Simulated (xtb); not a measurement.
## BH$_{3}$O: polarizability calculation

- system: BH$_{3}$O, SMILES BO
- method: PTB (xtb 6.7.1 later snapshot)

The geometry comes from this level: PBE0-D4/def2-TZVP.

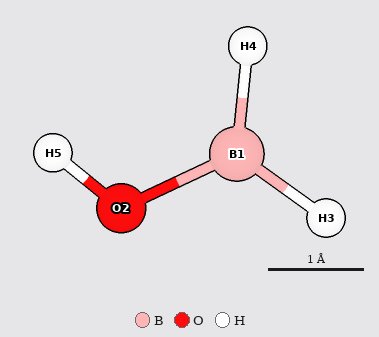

**Figure 1.** The input geometry (ball-and-stick view, seen at an oblique angle; atoms are numbered from 1 in the order of the input). Bond lengths as drawn: B–H 1.20 Å, B–O 1.35 Å and H–O 0.96 Å.

## Input (struc.xyz)
```
5

B     -0.22660    -0.35280     0.07470
O      0.41350     0.80180     0.34590
H     -0.82030    -0.86550     0.97780
H     -0.19060    -0.82890    -1.02810
H      0.87400     1.17180    -0.41170
```

## File .CHRG
```
0
```

## File .UHF
```
0
```

Launched with:
```bash
xtb --ptb --alpha -- struc.xyz > run.log
```

## Log
```
* xtb version 6.7.1
   ID    Z sym.   atoms
    1    5 B      1
    2    8 O      2
    3    1 H      3-5

           -------------------------------------------------
          |                Calculation Setup                |
           -------------------------------------------------

          program call               : xtb --ptb --alpha -- struc.xyz
          coordinate file            : struc.xyz
          omp threads                :                     1

           -------------------------------------------------
          |                      P T B                      |
           -------------------------------------------------

                              @@@ @

          ...................................................
          :                      SETUP                      :
          :.................................................:
          :  # atomic orbitals                  41          :
          :  # shells                           19          :
          :  # electrons                        12          :
          :  # open shells                       0          :
          :  max. iterations                     2          :
          :  Hamiltonian                       PTB          :
          :  PC potential                    false          :
          :  electronic temp.          300.0000000     K    :
          :  -> integral cutoff          0.2500000E+02      :
          :  verbosity level                     2          :
          ...................................................

          --- Calculation progress: ---
              1st iteration...
              2nd iteration...
          --- Two-step SCF done. ---

           -------------------------------------------------
          |                Property Printout                |
           -------------------------------------------------

    * Orbital Energies and Occupations

         #    Occupation            Energy/Eh            Energy/eV
      -------------------------------------------------------------
         1        2.0000           -1.1220032             -30.5313
         2        2.0000           -0.7118241             -19.3697
         3        2.0000           -0.5707040             -15.5296
         4        2.0000           -0.5000462             -13.6070
         5        2.0000           -0.4625848             -12.5876
         6        2.0000           -0.3818711             -10.3912 (HOMO)
         7                          0.0857974               2.3347 (LUMO)
         8                          0.1892355               5.1494
         9                          0.3438662               9.3571
        10                          0.3577595               9.7351
        11                          0.4136665              11.2564
        12                          0.4749625              12.9244
        13                          0.5215576              14.1923
        14                          0.5551446              15.1063
        15                          0.5660256              15.4023
        16                          0.6349081              17.2767
        17                          0.6844920              18.6260
       ...                                ...                  ...
        41                        125.1194066            3404.6723
      -------------------------------------------------------------
                  HL-Gap            0.4676685 Eh           12.7259 eV
             Fermi-level            0.0000000 Eh            0.0000 eV

    * Atomic partial charges (q)     Shell populations (p)
    ------------------------------------------------------------------------------------
      #  sym   q                     1          2          3          4          5
    ------------------------------------------------------------------------------------
      1  B     0.04737               0.54688    0.21735    1.49190    0.35025    0.34625
      2  O    -0.04887               1.01304    0.34256    3.44669    1.18684    0.05973
      3  H    -0.02374               0.74427    0.19756    0.08191
      4  H    -0.03345               0.74935    0.20104    0.08306
      5  H     0.05869               0.55331    0.08801    0.29999
    ------------------------------------------------------------------------------------
      total:   0.00000

Wiberg/Mayer (AO) data.
largest (>0.10) Wiberg bond orders for each atom

 ---------------------------------------------------------------------------
     #   Z sym  total        # sym  WBO       # sym  WBO       # sym  WBO
 ---------------------------------------------------------------------------
     1   5      3.283 --     2      1.340     4      0.967     3      0.965
     2   8      2.461 --     1      1.340     5      1.070
     3   1      1.015 --     1      0.965
     4   1      1.006 --     1      0.967
     5   1      1.102 --     2      1.070
 ---------------------------------------------------------------------------

Topologies differ in total number of bonds
Writing topology from bond orders to xtbtopo.mol

 --------------------------------------
    Molecular dipole moment (a.u.)
    X        Y        Z
 --------------------------------------
    0.2571   0.1417  -0.5575
 --------------------------------------
    Total dipole moment (a.u. / Debye):
    0.6300   1.6014

 --------------------------------------
    Molecular quadrupole tensor: (a.u.)
         X         Y         Z
    X    0.8784
    Y    0.9446   -0.0863
    Z   -2.7864   -4.2174   -0.7921

 --------------------------------------
    Numerical polarizability tensor: (a.u.)
         X         Y         Z
    X   14.6190    3.3991   -1.2668
    Y    3.3991   17.5919    0.0959
    Z   -1.2668    0.0959   16.4956
 --------------------------------------
    Total isotropic dipole polarizability (a.u. / Å³):
   16.2355   2.4059

------------------------------------------------------------------------
------------------------------------------------------------------------
 total:
 *  cpu-time:     0 d,  0 h,  0 min,  0.007 sec
 * ratio c/w:     1.000 speedup
 SCF:
 *  cpu-time:     0 d,  0 h,  0 min,  0.006 sec
 * ratio c/w:     1.000 speedup
```

## Standard error
```
normal termination of xtb
```

## Results in brief

| quantity | value |
| --- | --- |
| outcome | converged |
| electrons treated | 12 |
| HOMO | −10.39 eV |
| LUMO | 2.33 eV |
| dipole moment | 1.60 D |
| hardware | 1 thread of Arm Neoverse V2, 24 GiB of memory available, shared host |
| peak memory | 0.072 GiB |
